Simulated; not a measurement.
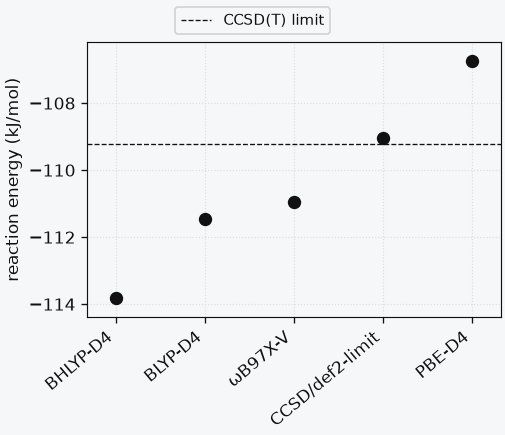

Electronic reaction energy of BSiH₄Cl ([SiH3]BCl) + HCl (Cl) → BHCl₂ (ClBCl) + SiH₄ ([SiH4]) (SMILES in brackets) at several levels (functionals in def2-TZVPP unless a basis is named), isolated molecules at PBE0-D4 triple-zeta geometries, minima by their frequencies, no zero-point or thermal terms. The line is frozen-core CCSD(T) at the basis limit (scheme: direct).

What range do the values span, the line included?

From −113.8 kJ/mol (BHLYP-D4) to −106.7 kJ/mol (PBE-D4).

Give the values.

| level | kJ/mol | less CCSD(T) limit |
| --- | --- | --- |
| BHLYP-D4 | −113.8 | −4.6 |
| BLYP-D4 | −111.4 | −2.2 |
| ωB97X-V | −110.9 | −1.7 |
| CCSD/def2-limit | −109.1 | 0.2 |
| PBE-D4 | −106.7 | 2.5 |
| CCSD(T) limit | −109.2 | 0.0 |
